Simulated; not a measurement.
# CH3O3Re: taking an electron away

Method: unrestricted cation, the program's frozen cores in correlated methods; program: unnamed code, Gaussian basis.

The runs, in order: UKS PBE-D4/def2-TZVPP; UKS r2SCAN-D4/def2-TZVPP; UKS PBE0-D4/def2-TZVPP; UKS B3LYP-D4/def2-TZVPP; UKS wB97X-V/def2-TZVPP; UKS wB97M-V/def2-TZVPP; UKS B2PLYP/def2-TZVPP; UHF-CCSD(T)/def2-TZVPP; UHF-MP2/def2-QZVPP; extrapolation to the limit; then −ε(HOMO) from the neutral's earlier runs with LDA (SPW92), PBE-D4, revPBE-D4, BLYP-D4, r2SCAN-D4, B97M-V, PBE0-D4, B3LYP-D4, r2SCANh-D4, r2SCAN0-D4, HSE06-D4, BHLYP-D4, CAM-B3LYP-D4, LC-ωPBE, ωB97X-V, ωB97M-V.

### Step 1. The geometry

The geometry comes from an earlier relaxation with PBE0-D4/def2-TZVP; it is a stationary point, not always the lowest conformer. Re takes the def2 core potential; no spin-orbit term is included.

SMILES `[CH3][Re](=[O])(=[O])=[O]`, 8 atoms, charge 0, spin multiplicity 1.

Atoms are counted from 1 here; the program's logs count them from 0.

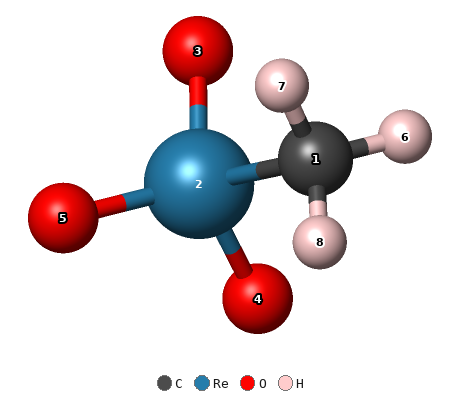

The structure; carbon dark grey, rhenium blue, oxygen red, hydrogen pink; atoms are numbered from 1 in the order of the file.

### Step 2. Cation, UKS PBE-D4/def2-TZVPP

Input file in.yaml:

```yaml
crystal:
  periodic: [false, false, false]
  atoms:
    - {symbol: C, position_ang: [-0.854917, -0.091610, 0.649838]}
    - {symbol: Re, position_ang: [0.790258, 0.084686, -0.600693]}
    - {symbol: O, position_ang: [1.995684, -0.897311, 0.075540]}
    - {symbol: O, position_ang: [0.277839, -0.459021, -2.122689]}
    - {symbol: O, position_ang: [1.203835, 1.728947, -0.596048]}
    - {symbol: H, position_ang: [-1.165746, -1.137524, 0.684431]}
    - {symbol: H, position_ang: [-0.579878, 0.247363, 1.650437]}
    - {symbol: H, position_ang: [-1.667075, 0.524460, 0.259194]}
basis:
  gaussian: {orbitals: def2-TZVPP}
total_charge: 1
magnetization: {spin_polarized: true, initial_magnetization: 1}
hamiltonian: {xc: pbe, dispersion: d4}
```

Launch:

```console
> dft run in.yaml --threads 2 --pin off --events-out ev --progress --plain --max-ram 22528MiB --backend cpu
```

**Question.** How long does this run take on 2 threads of AMD EPYC 7R13, shared host, and how much memory does it need?

About 91 s, with a peak of 0.75 GiB.
